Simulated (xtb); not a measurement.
# Si2P2H6O (SMILES O[Si@H]1[P@@H][SiH2][P@@H]1): GFN2-xTB

What is the energy change on altering one bond length of Si2P2H6O at GFN2-xTB? 

Program for the calculation: xtb 6.7.1.

10 further runs of the same task are left out: 10 set aside as unsound or not needed.

## Step 1: The molecule

Si2P2H6O has 11 atoms, charge 0, and is taken as a singlet. As SMILES, `O[Si@H]1[P@@H][SiH2][P@@H]1`. The coordinates come from a GFN2-xTB relaxation. This is one conformer, not always the lowest.

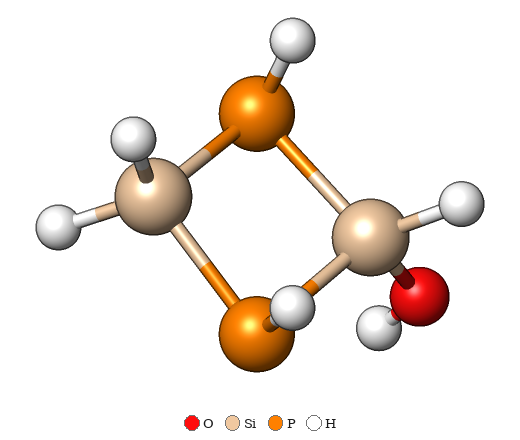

The structure, seen from a chosen angle (oxygen red, silicon light orange, phosphorus orange, hydrogen white).

## Step 2: Energy and gradient at GFN2-xTB

File input.inp:

```
$chrg 0
$spin 0
$end
```

File start.xyz:

```xyz
11

O      1.83919000     1.84312000     0.46853000
Si     0.98892000     0.47361000     0.62665000
P     -1.24614000     0.82508000     0.83810000
Si    -1.37256000    -0.66886000    -0.86093000
P      0.85001000    -0.72262000    -1.30010000
H      1.64507000     2.50038000    -0.19579000
H      1.65701000    -0.17019000     1.74668000
H     -1.43828000    -0.07505000     1.86613000
H     -1.92998000    -1.96352000    -0.47064000
H     -2.09618000    -0.08948000    -1.99103000
H      1.10294000    -1.95248000    -0.72762000
```

Launch:

```bash
xtb start.xyz -I input.inp --grad > out.txt
```

Output, shortened:

```text
* xtb version 6.7.1
[...]
          :  # basis functions                  50          :
[...]
          :  # electrons                        30          :
[...]
          :  Hamiltonian                  GFN2-xTB          :
[...]
          :  net charge                          0          :
          :  unpaired electrons                  0          :
[...]
   *** convergence criteria satisfied after 13 iterations ***
[...]
         ::                     SUMMARY                     ::
         :::::::::::::::::::::::::::::::::::::::::::::::::::::
         :: total energy             -15.660705217118 Eh    ::
         :: gradient norm              0.000385012005 Eh/a0 ::
         :: HOMO-LUMO gap              3.429760220676 eV    ::
         ::.................................................::
         :: SCC energy               -15.765280214968 Eh    ::
         :: -> isotropic ES            0.054518469112 Eh    ::
         :: -> anisotropic ES         -0.000447471466 Eh    ::
         :: -> anisotropic XC          0.002896609239 Eh    ::
         :: -> dispersion             -0.010296892872 Eh    ::
         :: repulsion energy           0.104574997850 Eh    ::
         :: add. restraining           0.000000000000 Eh    ::
         :: total charge               0.000000000000 e     ::
         :::::::::::::::::::::::::::::::::::::::::::::::::::::
[...]
        15        2.0000           -0.3586444              -9.7592 (HOMO)
        16                         -0.2326030              -6.3294 (LUMO)
[...]
     #   Z          covCN         q      C6AA      α(0)
     1   8 O        1.576    -0.461    22.111     6.345
     2  14 Si       3.716     0.536    96.231    18.783
     3  15 P        2.883    -0.383   178.595    24.014
     4  14 Si       3.861     0.467    97.560    18.892
     5  15 P        2.883    -0.383   178.602    24.014
     6   1 H        0.809     0.322     0.658     1.274
     7   1 H        0.921    -0.042     3.898     3.088
     8   1 H        0.977     0.036     2.502     2.472
     9   1 H        0.919    -0.061     4.378     3.272
    10   1 H        0.919    -0.067     4.534     3.330
    11   1 H        0.977     0.036     2.502     2.472
[...]
     #   Z sym  total        # sym  WBO       # sym  WBO       # sym  WBO
 ---------------------------------------------------------------------------
     1   8 O    2.209 --     2 Si   1.225     6 H    0.874
     2  14 Si   3.897 --     1 O    1.225     5 P    0.889     3 P    0.889
                             7 H    0.845
     3  15 P    3.094 --     8 H    0.967     4 Si   0.944     2 Si   0.889
                             5 P    0.109
     4  14 Si   3.655 --     3 P    0.944     5 P    0.944    10 H    0.865
                             9 H    0.857
     5  15 P    3.094 --    11 H    0.967     4 Si   0.944     2 Si   0.889
                             3 P    0.109
     6   1 H    0.896 --     1 O    0.874
     7   1 H    0.998 --     2 Si   0.845
     8   1 H    0.999 --     3 P    0.967
     9   1 H    0.996 --     4 Si   0.857
[...]
molecular dipole:
                 x           y           z       tot (Debye)
 q only:       -0.190      -0.153      -0.073
   full:       -0.186      -0.318       0.051       0.946
molecular quadrupole (traceless):
[...]
          | TOTAL ENERGY              -15.660705217118 Eh   |
          | GRADIENT NORM               0.000385012005 Eh/α |
          | HOMO-LUMO GAP               3.429760220676 eV   |
           -------------------------------------------------
[...]
```

Standard error:

```text
normal termination of xtb
```

Run time: 0.042 s. Hardware: 1 thread of Intel Xeon Platinum 8375C at 2.90GHz (Ice Lake), shared host.

## Step 3: The distorted shape, same level

File detailed.inp:

```
$chrg 0
$spin 0
$end
```

File coord:

```
$coord angs
     2.4180970     1.3796070     1.3726270  O
     1.5678270     0.0100970     1.5307470  Si
    -0.6672330     0.3615670     1.7421970  P
    -0.7936530    -1.1323730     0.0431670  Si
     1.4289170    -1.1861330    -0.3960030  P
     2.2239770     2.0368670     0.7083070  H
     2.2359170    -0.6337030     2.6507770  H
    -0.8593730    -0.5385630     2.7702270  H
    -1.3510730    -2.4270330     0.4334570  H
    -2.0961800    -0.0894800    -1.9910300  H
     1.6818470    -2.4159930     0.1764770  H
$end
```

Launch:

```bash
xtb coord --grad --input detailed.inp --json | tee run.log
```

Output, shortened:

```text
* xtb version 6.7.1
[...]
          :  # basis functions                  50          :
[...]
          :  # electrons                        30          :
[...]
          :  Hamiltonian                  GFN2-xTB          :
[...]
          :  net charge                          0          :
          :  unpaired electrons                  0          :
[...]
   *** convergence criteria satisfied after 15 iterations ***
[...]
         ::                     SUMMARY                     ::
         :::::::::::::::::::::::::::::::::::::::::::::::::::::
         :: total energy             -15.569134044990 Eh    ::
         :: gradient norm              0.054490853979 Eh/a0 ::
         :: HOMO-LUMO gap              1.781265690723 eV    ::
         ::.................................................::
         :: SCC energy               -15.664319263970 Eh    ::
         :: -> isotropic ES            0.058142886384 Eh    ::
         :: -> anisotropic ES         -0.002270339400 Eh    ::
         :: -> anisotropic XC          0.003153750828 Eh    ::
         :: -> dispersion             -0.011620694962 Eh    ::
         :: repulsion energy           0.095185218981 Eh    ::
         :: add. restraining           0.000000000000 Eh    ::
         :: total charge              -0.000000000000 e     ::
         :::::::::::::::::::::::::::::::::::::::::::::::::::::
[...]
        15        2.0000           -0.3682355             -10.0202 (HOMO)
        16                         -0.3027752              -8.2389 (LUMO)
[...]
molecular dipole:
                 x           y           z       tot (Debye)
 q only:        0.287      -0.434       0.598
   full:        0.437      -0.638       0.893       3.003
molecular quadrupole (traceless):
[...]
          | TOTAL ENERGY              -15.569134044990 Eh   |
          | GRADIENT NORM               0.054490853979 Eh/α |
          | HOMO-LUMO GAP               1.781265690723 eV   |
           -------------------------------------------------
[...]
```

Standard error:

```text
normal termination of xtb
```

Wall time 0.042 s (1 thread of Intel Xeon Platinum 8375C at 2.90GHz (Ice Lake), shared host).

## Step 4: Outcome

At GFN2-xTB:

| quantity | value |
| --- | --- |
| first shape: total energy | -15.66071 Eh |
| first shape: dipole moment | 0.95 D |
| first shape: HOMO energy | -9.76 eV |
| first shape: LUMO energy | -6.33 eV |
| first shape: HOMO–LUMO gap | 3.43 eV |
| first shape: dispersion energy | -27.03 kJ/mol |
| first shape: largest force on an atom | 0.011 eV/Å |
| first shape: mean polarisability (D4 model) | 108.0 bohr³ |
| distorted shape: total energy | -15.56913 Eh |
| distorted shape: dipole moment | 3.00 D |
| distorted shape: HOMO energy | -10.02 eV |
| distorted shape: LUMO energy | -8.24 eV |
| distorted shape: HOMO–LUMO gap | 1.78 eV |
| distorted shape: dispersion energy | -30.51 kJ/mol |
| distorted shape: largest force on an atom | 2.128 eV/Å |
| distorted shape: mean polarisability (D4 model) | 123.1 bohr³ |
| energy change with the Si4–H10 bond stretched from 1.462 to 2.631 Å | 2.492 eV |

With the Si4–H10 bond stretched from 1.462 to 2.631 Å the energy rises by 2.49 eV (57 kcal/mol).
